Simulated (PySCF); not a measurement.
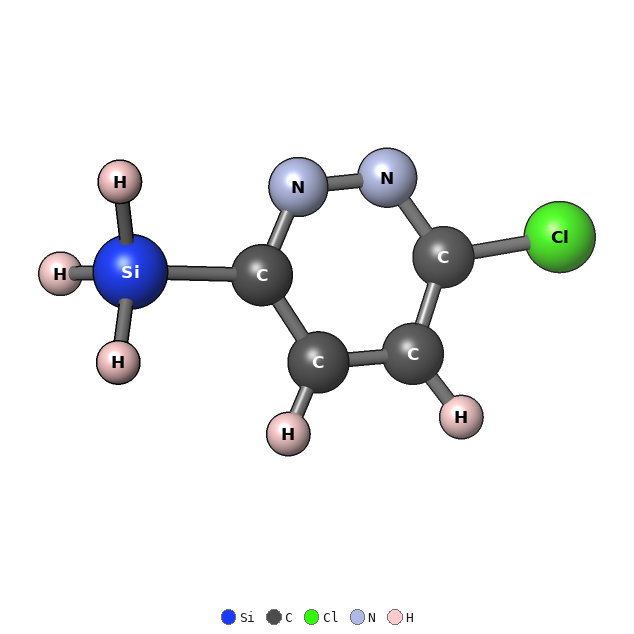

Ball-and-stick drawing of a structure. Every bond is drawn as one stick, whatever its order.

Computed geometry: GFN2-xTB optimisation. No frequency run is at hand to confirm it as a minimum.

Give the formula.

C₄H₅ClN₂Si, 13 atoms: 4 carbon, 5 hydrogen, 1 chlorine, 2 nitrogen and 1 silicon.

Give a SMILES string for it.

[SiH3]c1ccc(Cl)nn1

How many bonds of each kind are drawn?

3 C–C, 3 Si–H, 2 C–N, 2 C–H, 1 C–Si, 1 C–Cl, 1 N–N.

Name some functional groups or characteristic bonds that it holds.

Among them: C–Cl bond, Si–H bond.

Which point group does it belong to?

C1.

The parts below concern this one geometry. Atoms keep their numbers from picture to picture.

Geometry

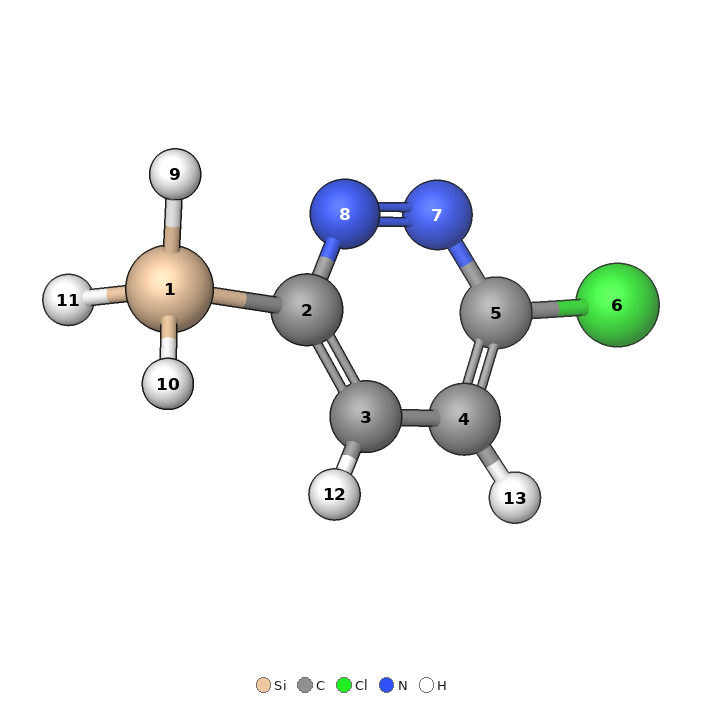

No frequency run is at hand to confirm it as a minimum.

What is the geometry at N7?

N7 has 2 neighbours (C5 at 1.32, N8 at 1.30 Å); the arrangement is bent.

What is the geometry at C5?

C5 has 3 neighbours (C4 at 1.40, Cl6 at 1.72, N7 at 1.32 Å); the arrangement is trigonal planar.

Describe the coordination of atom 1.

Si1 has 4 neighbours (C2 at 1.90, H9 at 1.46, H10 at 1.47, H11 at 1.46 Å); the arrangement is tetrahedral.

How are the neighbours of atom 2 arranged?

C2 has 3 neighbours (Si1 at 1.90, C3 at 1.40, N8 at 1.32 Å); the arrangement is trigonal planar.

What is the dihedral angle C3–C4–C5–Cl6?

180° in size, that is anti.

Spin–spin coupling

No frequency run is at hand to confirm it as a minimum. Method: B3LYP/pcJ-1 indirect spin-spin coupling, non-relativistic, gas phase (PySCF 2.14.0). Isotopes: 13C, 1H, 15N, 29Si.

Give the spin–spin coupling constants of these pairs, with the number of bonds between them: Si1/H10, C2/N8, Si1/N8, C5/N8.

```json
{"pair": "Si1, H10", "bonds apart": "1", "J (Hz)": "−200.5"}
{"pair": "C2, N8", "bonds apart": "1", "J (Hz)": "13.4"}
{"pair": "Si1, N8", "bonds apart": "2", "J (Hz)": "16.0"}
{"pair": "C5, N8", "bonds apart": "2", "J (Hz)": "9.6"}
```

Dipole moment

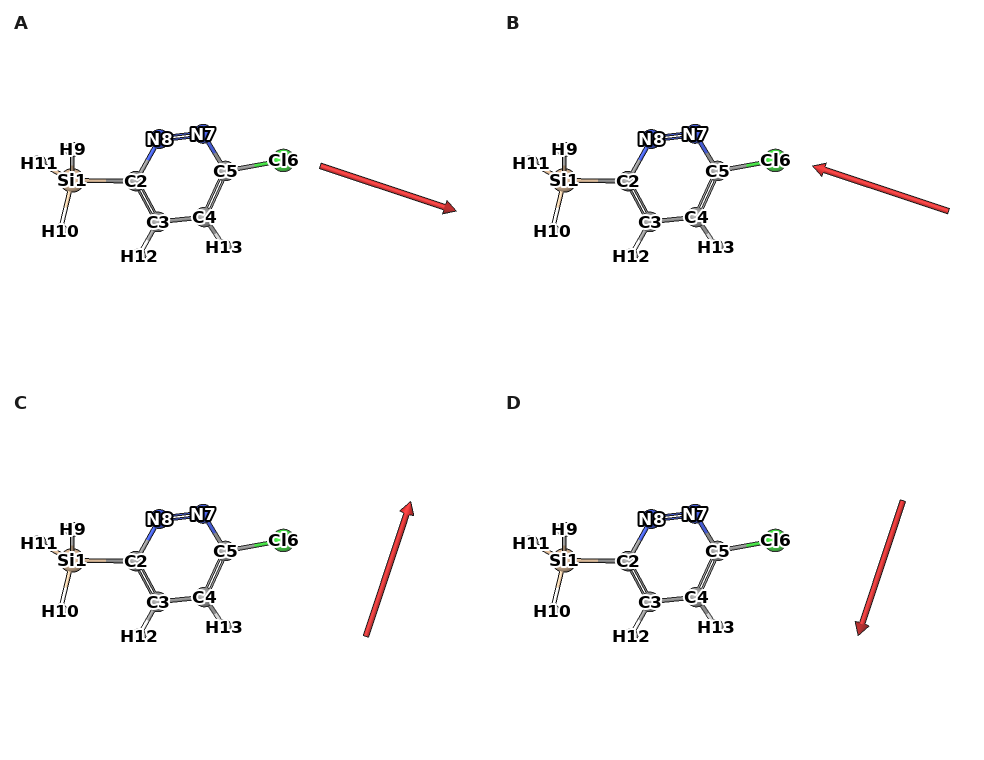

The same molecule four times, each with an arrow. No frequency run is at hand to confirm it as a minimum. Method: B3LYP/pcJ-1, gas phase (PySCF 2.14.0).

Which arrow points along the dipole moment, from the negative to the positive end?

D. The dipole moment is 4.14 D; it points from the side of N7 to the side of H12 (the outermost atoms at the two ends).

Quadrupole coupling

No frequency run is at hand to confirm it as a minimum. Electric field gradients from the ground-state density, B3LYP/pcJ-1 (PySCF 2.14.0), non-relativistic apart from any core potentials.

Give the largest field-gradient component, the quadrupole coupling constant and the asymmetry for 35Cl at Cl6 (Q = −81.7 mb), 14N at N7 (Q = 20.44 mb), 14N at N8 (Q = 20.44 mb), 2H at H9 (Q = 2.86 mb), 2H at H10 (Q = 2.86 mb), 2H at H11 (Q = 2.86 mb), 2H at H12 (Q = 2.86 mb).

```csv
atom,V_zz (a.u.),e²qQ/h (MHz),η
Cl6,3.879,−74.5,0.15
N7,−1.266,−6.08,0.07
N8,−1.357,−6.52,0.14
H9,0.163,0.110,0.01
H10,0.156,0.105,0.03
H11,0.159,0.107,0.01
H12,0.311,0.209,0.06
```

The geometry is semi-empirical. Around Si such bond lengths and angles can be off by a tenth of an ångström or more and by several degrees, and values that hang on the shape move with them.

Cost: the B3LYP/pcJ-1 indirect spin-spin coupling run behind this (13 atoms in its input) took 3 min on one thread of Intel Xeon at 2.5 GHz, with a peak memory of 1.1 GiB. The host was shared, so the time is rough.
